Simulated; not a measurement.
# W(100) film, 5 layers, groove: surface scattering, part 2 of 2

Aim: how much of the in-plane current does the surface defect in W(100) film, 5 layers, groove reflect?

unnamed code; plane-wave DFT, PBE, PAW files; relaxation of the atoms about the surface defect; PAW set soft_1 (the session's first sound run).

So far: The structure; Relaxing about the defect.

## 2. Relaxing about the defect (continued)

Step by step:

```
step  energy less that of the first step (eV)  largest force component (eV/Å)
   1                                   0.0000                          2.0608
   2                                  -0.7041                          0.3552
   3                                  -0.7289                          0.1604
   4                                  -0.7343                          0.0701
   5                                  -0.7356                          0.0168
   6                                  -0.7356                          0.0167
```

The run keeps the 4 symmetry operations that it works with, so distortions that break them were not tested.

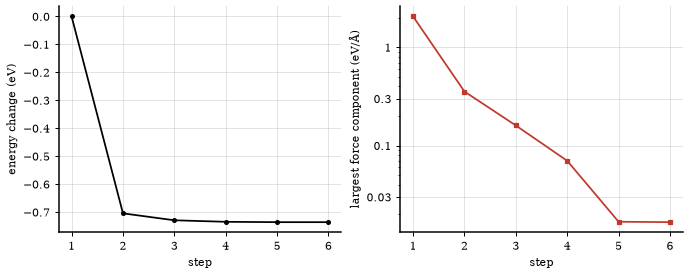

Energy and largest force along the relaxation.

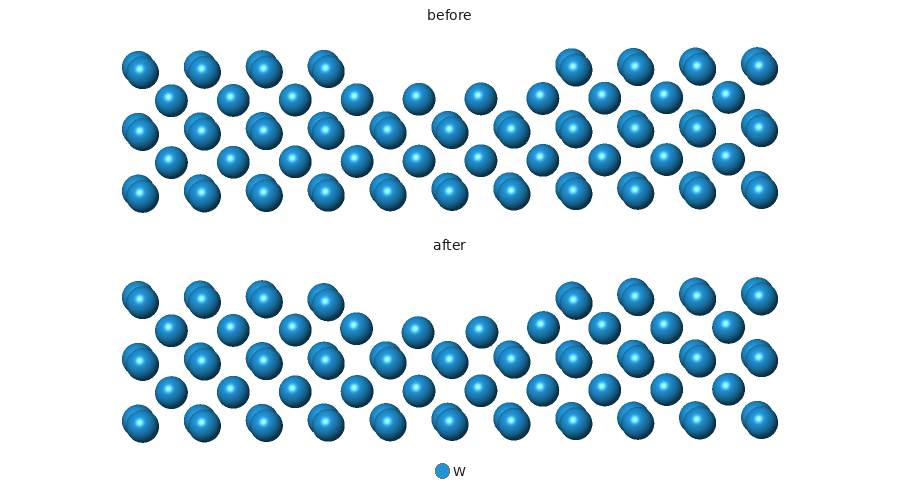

The structure before and after the relaxation, drawn at the same scale. Drawn is a stretch of 32 Å of the 38 Å that the cell measures along c, seen along the normal of the ac plane.

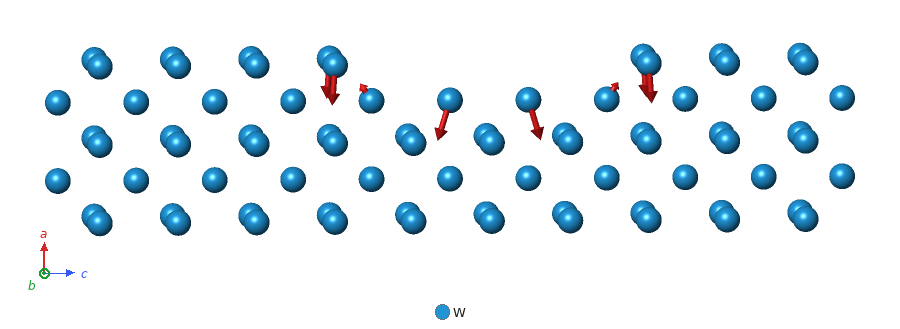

Displacements in the relaxation, exaggerated; the longest in the cell stands for 0.18 Å. Drawn is a stretch of 32 Å of the 38 Å that the cell measures along c and a slice 4 Å thick, seen along the normal of the ac plane.

The atoms that moved most (Å):

```
atom      dx     dy      dz  length
 W29  -0.171  0.000  -0.052   0.179
 W33  -0.171  0.000   0.052   0.179
 W25  -0.167  0.000  -0.012   0.168
 W42  -0.167  0.000   0.012   0.168
 W24   0.048  0.000  -0.032   0.058
 W37   0.048  0.000   0.032   0.058
```

This step gave:

```
free energy             : -591935.4266 eV
energy at zero smearing : -591934.3061 eV
Fermi energy            : 7.438 eV
```

The largest force component on a free atom ends at 0.017 eV/Å, under the tolerance of 0.03, after 6 steps.

## 3. Transmission along the film

The film far from the defect is the lead. The first vector holds vacuum and takes one k-point. Energies from -0.05 to 0.05 eV in steps of 0.05 eV are too few for the program's thermal sum, so it prints no conductance; for a metal the transmission near the Fermi level serves, at a fraction of the cost.

This step: plane-wave DFT, PBE, PAW files; ballistic transport by layer matching (Landauer), zero bias; PAW set soft_1.

File input.yaml:

```yaml
crystal:
  lattice:
    - [17.3296, 0.0, 0.0]
    - [0.0, 3.1648, 0.0]
    - [0.0, 0.0, 37.9776]
  atoms:
    - { symbol: W, position: [0.2596713138, 0.0, 0.0] }
    - { symbol: W, position: [0.3509832887, 0.5, 0.0416666667] }
    - { symbol: W, position: [0.4422952636, 0.0, 0.0] }
    - { symbol: W, position: [0.5336072385, 0.5, 0.0416666667] }
    - { symbol: W, position: [0.6249192134, 0.0, 0.0] }
    - { symbol: W, position: [0.2596713138, 0.0, 0.0833333333] }
    - { symbol: W, position: [0.3509832887, 0.5, 0.125] }
    - { symbol: W, position: [0.4422952636, 0.0, 0.0833333333] }
    - { symbol: W, position: [0.5336072385, 0.5, 0.125] }
    - { symbol: W, position: [0.6249192134, 0.0, 0.0833333333] }
    - { symbol: W, position: [0.2596713138, 0.0, 0.1666666667] }
    - { symbol: W, position: [0.3509832887, 0.5, 0.2083333333] }
    - { symbol: W, position: [0.4422952636, 0.0, 0.1666666667] }
    - { symbol: W, position: [0.5336072385, 0.5, 0.2083333333] }
    - { symbol: W, position: [0.6249192134, 0.0, 0.1666666667] }
    - { symbol: W, position: [0.2596713138, 0.0, 0.25] }
    - { symbol: W, position: [0.3509832887, 0.5, 0.2916666667] }
    - { symbol: W, position: [0.4422952636, 0.0, 0.25] }
    - { symbol: W, position: [0.5336072385, 0.5, 0.2916666667] }
    - { symbol: W, position: [0.6249192134, 0.0, 0.25] }
    - { symbol: W, position: [0.2596713138, 0.0, 0.3333333333] }
    - { symbol: W, position: [0.3509832887, 0.5, 0.375] }
    - { symbol: W, position: [0.4422952636, 0.0, 0.3333333333] }
    - { symbol: W, position: [0.5363955387, 0.5, 0.3741701859] }
    - { symbol: W, position: [0.6152572236, 0.0, 0.3330182894] }
    - { symbol: W, position: [0.2596713138, 0.0, 0.4166666667] }
    - { symbol: W, position: [0.3509832887, 0.5, 0.4583333333] }
    - { symbol: W, position: [0.4422952636, 0.0, 0.4166666667] }
    - { symbol: W, position: [0.5237222293, 0.5, 0.4569664792] }
    - { symbol: W, position: [0.2596713138, 0.0, 0.5] }
    - { symbol: W, position: [0.3509832887, 0.5, 0.5416666667] }
    - { symbol: W, position: [0.4422952636, 0.0, 0.5] }
    - { symbol: W, position: [0.5237222293, 0.5, 0.5430335208] }
    - { symbol: W, position: [0.2596713138, 0.0, 0.5833333333] }
    - { symbol: W, position: [0.3509832887, 0.5, 0.625] }
    - { symbol: W, position: [0.4422952636, 0.0, 0.5833333333] }
    - { symbol: W, position: [0.5363955387, 0.5, 0.6258298141] }
    - { symbol: W, position: [0.2596713138, 0.0, 0.6666666667] }
    - { symbol: W, position: [0.3509832887, 0.5, 0.7083333333] }
    - { symbol: W, position: [0.4422952636, 0.0, 0.6666666667] }
    - { symbol: W, position: [0.5336072385, 0.5, 0.7083333333] }
    - { symbol: W, position: [0.6152572236, 0.0, 0.6669817106] }
    - { symbol: W, position: [0.2596713138, 0.0, 0.75] }
    - { symbol: W, position: [0.3509832887, 0.5, 0.7916666667] }
    - { symbol: W, position: [0.4422952636, 0.0, 0.75] }
    - { symbol: W, position: [0.5336072385, 0.5, 0.7916666667] }
    - { symbol: W, position: [0.6249192134, 0.0, 0.75] }
    - { symbol: W, position: [0.2596713138, 0.0, 0.8333333333] }
    - { symbol: W, position: [0.3509832887, 0.5, 0.875] }
    - { symbol: W, position: [0.4422952636, 0.0, 0.8333333333] }
    - { symbol: W, position: [0.5336072385, 0.5, 0.875] }
    - { symbol: W, position: [0.6249192134, 0.0, 0.8333333333] }
    - { symbol: W, position: [0.2596713138, 0.0, 0.9166666667] }
    - { symbol: W, position: [0.3509832887, 0.5, 0.9583333333] }
    - { symbol: W, position: [0.4422952636, 0.0, 0.9166666667] }
    - { symbol: W, position: [0.5336072385, 0.5, 0.9583333333] }
    - { symbol: W, position: [0.6249192134, 0.0, 0.9166666667] }
kpoints:
  mp_grid: { grid: [1, 10, 1] }
hamiltonian:
  xc: pbe
  pseudopotentials: { kind: paw, paw: { folder: soft_1 } }
scf:
  occupations: { method: fermi_dirac, width: 0.1 }
output:
  transmission: { leads: [[0, 5]], kmesh: [1, 20], e_range: [-0.05, 0.05], de: 0.05 }
  write_potential: true
  write_density: true
  volumetric_format: npy
  elf: true
```

On the command line:

```bash
> dft run input.yaml --threads 8 --pin off --max-ram 15360MiB --backend cpu --events-out ev --progress --plain --runs-dir out
```

Numbers of over 12 decimals in the logs are rounded to 6 here.

The program printed:

```text
[...]
Crystal: 57 atoms, lattice volume = 2082.871 Å³
Basis set: ecut = 420 eV, 40777 PW (Γ)
Bands: 479, of which v1, the nominal top of the filled ones, is band 399 counted from 1 (398 counted from 0)
Symmetry: 4 space group operations
[...]
k-points: 6 of 10
[...]
SCF iter   1: F=—  HF=-591978.014985 eV  |F-HF|=—  |Δ(HF+E_count)|=         —  Δρ=5.30e-2  dr2=4.18e2  ethr=3.10e-3  ⟨swp⟩=9.0  Hψ=13173  notcnv=0
[...]
SCF iter  12: F=-591935.438368 eV  HF=-591935.438368 eV  |F-HF|=1.28e-9  |Δ(HF+E_count)|=   1.30e-7  Δρ=9.18e-7  dr2=3.17e-8  ethr=1.25e-11  ⟨swp⟩=13.7  Hψ=9734  notcnv=0
SCF 1 converged in 12 iterations: F = -591935.438368 eV  dr2 = 3.17e-8
[...]
transmission: 64 of 627 steps passed
transmission: 136 of 627 steps passed
[...]
transmission: 627 of 627 steps passed
WARN: The output density's exchange-correlation potential varies sharply where the density is thin. Do not read a vacuum level from v_tot or v_xc, or from such a field of the output density. On a cell that repeats whose density bears no net charge and no dipole along the vacuum's axis use v_es (v_loc + v_h of the components); under efield.dipole_correction with no amplitude use v_es + v_field, which holds any externa [...]
SCF converged after 12 iterations
Free energy (F): -591935.438368 eV
[...]
Internal energy: -591933.238790 eV  (E = F + TS)
E sigma→0 (E₀):  -591934.338579 eV
Entropy (-TS):   -2.199579 eV (-38.589 meV/atom)
Fermi energy:    7.435906 eV
[...]
--- Band table (eV; the first three rows and the last of 6) ---
  k-point 0: bands = [... 395 lower, 7.2200, 7.2216, 7.2428, 7.2761, 7.2919, 7.3332, 7.3475, 7.4199, ... 76 higher]
  k-point 1: bands = [... 395 lower, 7.2000, 7.2184, 7.2447, 7.2631, 7.2896, 7.3040, 7.3551, 7.3704, ... 76 higher]
  k-point 2: bands = [... 395 lower, 7.2277, 7.2575, 7.2982, 7.3213, 7.3400, 7.3723, 7.3903, 7.3983, ... 76 higher]
  k-point 5: bands = [... 395 lower, 7.6954, 7.7468, 7.7807, 7.7835, 7.9268, 7.9293, 7.9882, 8.0711, ... 76 higher]
--- Transmission ---
  basis      : 483 plane waves across, 57 finite elements along
  points     : 11, standing for a mesh of 1 x 20
  energies   : 3 from -0.050000 to 0.050000 eV about the Fermi level, 0.050000 eV apart; the leads are filled to 0.000000 eV, and channels, transmission and decay are at 0.000000 eV
  crystal 0  : W5, at the sites [0, 5], period 3.1648 Å, over 23.42 Å; its Hamiltonian steps by up to 2.5 meV
    offset         : up to 0.0000 Å between an atom of the period and one for which it stands
    channels       : 3.750000e0 a spin
    conductance    : none, the energies end too early or step too widely for 300 K: set another output.transmission.e_range or a lower de, or, where they end at an eighth of basis.ecutwfc, a higher one
  junction   : crystal 0 to crystal 0, 0.09 to 34.91 Å
    transmission   : 1.613935e0 a spin
[...]
```

It took 11 min on 8 threads of Intel Xeon at 2.70GHz, shared host; peak memory 11 GiB.

This step gave:

| Property | Result |
| --- | --- |
| free energy | -591935.4384 eV |
| energy at zero smearing | -591934.3386 eV |
| Fermi energy | 7.436 eV |
| cell area | 54.84 Å² |
| transmission per spin nearest the Fermi level | 1.614 |
| open channels per spin nearest the Fermi level | 3.75 |
| step of the lead's potential | 2.5 meV |

Per spin. Transmission, zone mean against energy, zero at the Fermi level:

```
energy (eV)  transmission, zone mean
    -0.0500                     1.59
     0.0000                     1.61
     0.0500                     1.63
```

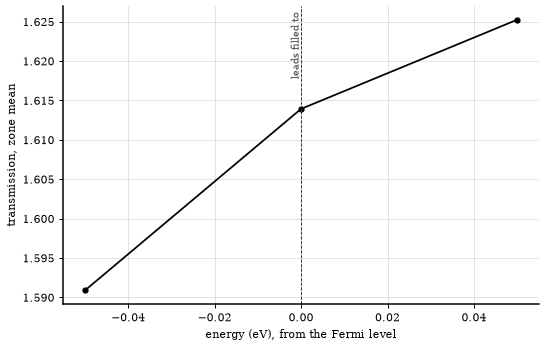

Transmission, zone mean, plotted against energy.

Per spin. Table of open channels, zone mean, lead by energy, zero at the Fermi level:

```csv
energy (eV),"open channels, zone mean, lead"
-0.0500,4.05
0.0000,3.75
0.0500,4.15
```

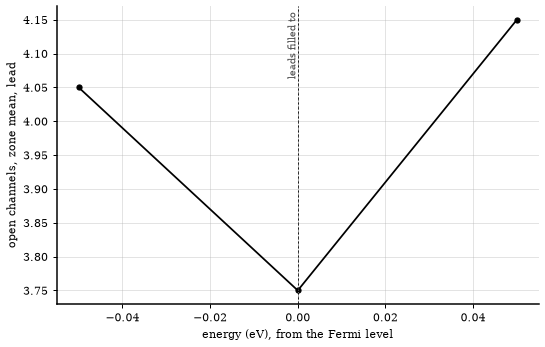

Open channels, zone mean, lead against energy.

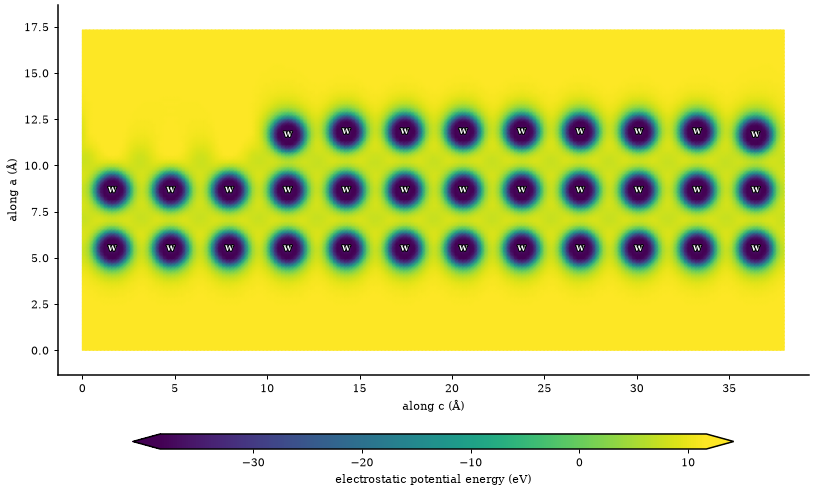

Electrostatic potential energy in the ca plane at fractional y = 0.000, with atoms of W within 0.2 Å of it. With pseudopotentials it is smooth inside the atoms' cores, unlike the true potential. The map starts off the cell's origin, so that atoms lie inside it.

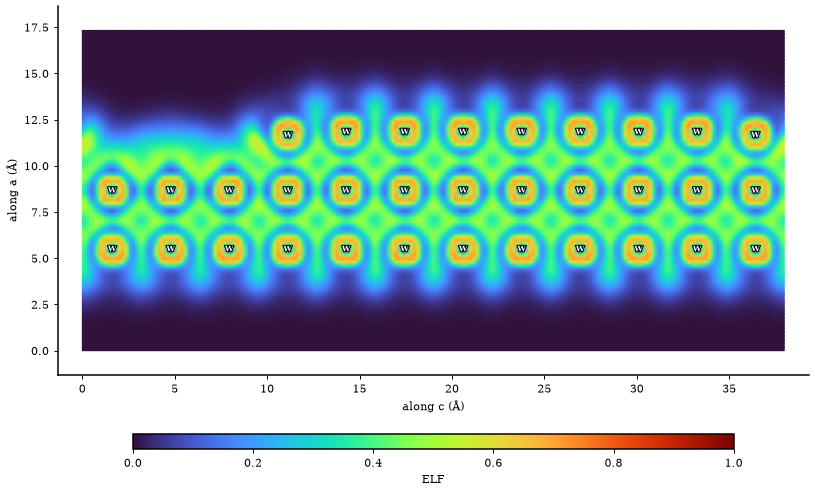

ELF in the ca plane at fractional y = 0.000, with atoms of W within 0.2 Å of it. It is the smooth field of the valence electrons, not physical close to the nuclei. The map starts off the cell's origin, so that atoms lie inside it.

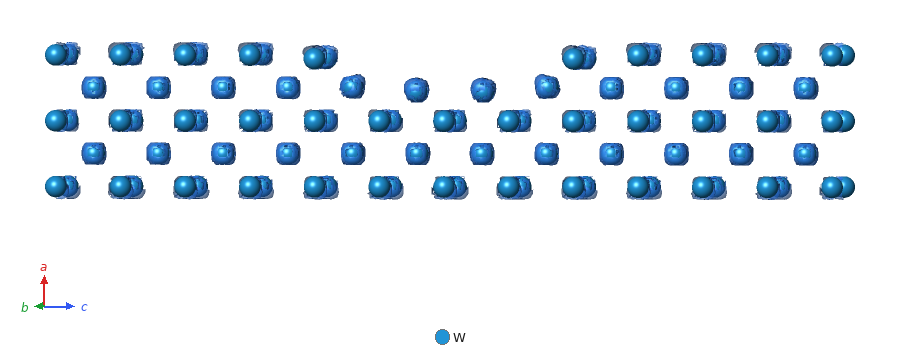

Surface of ELF = 0.67.

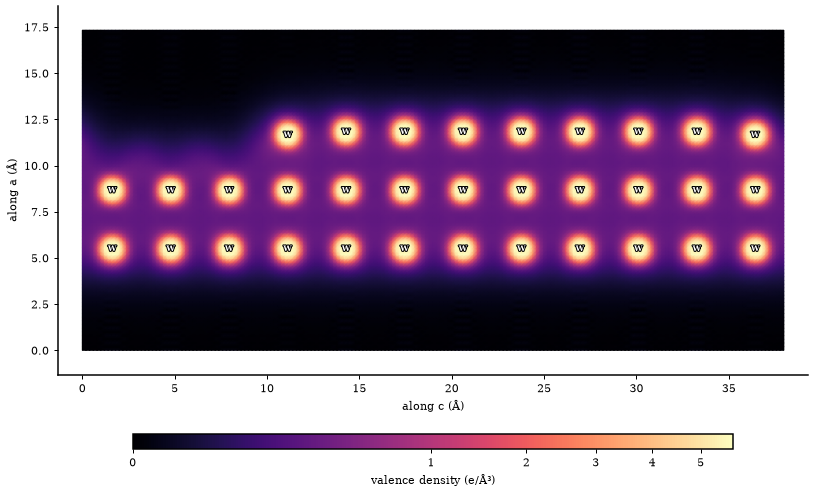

Valence density in the ca plane at fractional y = 0.000, with atoms of W within 0.2 Å of it. It is the smooth field of the valence electrons, not physical close to the nuclei. The map starts off the cell's origin, so that atoms lie inside it. The colour scale is stretched toward low values.

Over the solved energies the transmission per spin lies between 1.59 and 1.63, out of 3.98 channels of the lead on average (up to 4.15).

## 4. Share that passes

This step: plane-wave DFT, PBE, PAW files; ballistic transport by layer matching (Landauer), zero bias; share of the film's channels that pass the defect (the area holds the vacuum); PAW set soft_1.

This step gave:

```yaml
t_over_the_leads_mean_channel_count: 0.4042
```

Averaged over the energies near the Fermi level, 40.4 % of the channels pass.

## 5. Results

- share of the film's channels that pass: 0.404

40 % of the film's channels pass the defect. The film is 5 layers thick, so the defect disturbs a good part of its section. It runs straight across the current without end, so the wavevector along it is kept. Only atoms near the defect are relaxed, while the rest of the face keeps bulk spacings, so part of the reflection may come from that relaxed patch. Spin-orbit coupling is left out, which matters for W.

[Logs are printed without paths, hosts, clocks, repeated set-up lines and the standing remarks that a program may print on its own settings, such as how far it seeks lower states.]

[Hosts, paths, dates, database ids (printed as entryN), source tags and the programs' standing remarks are cut or masked in the printed files.]
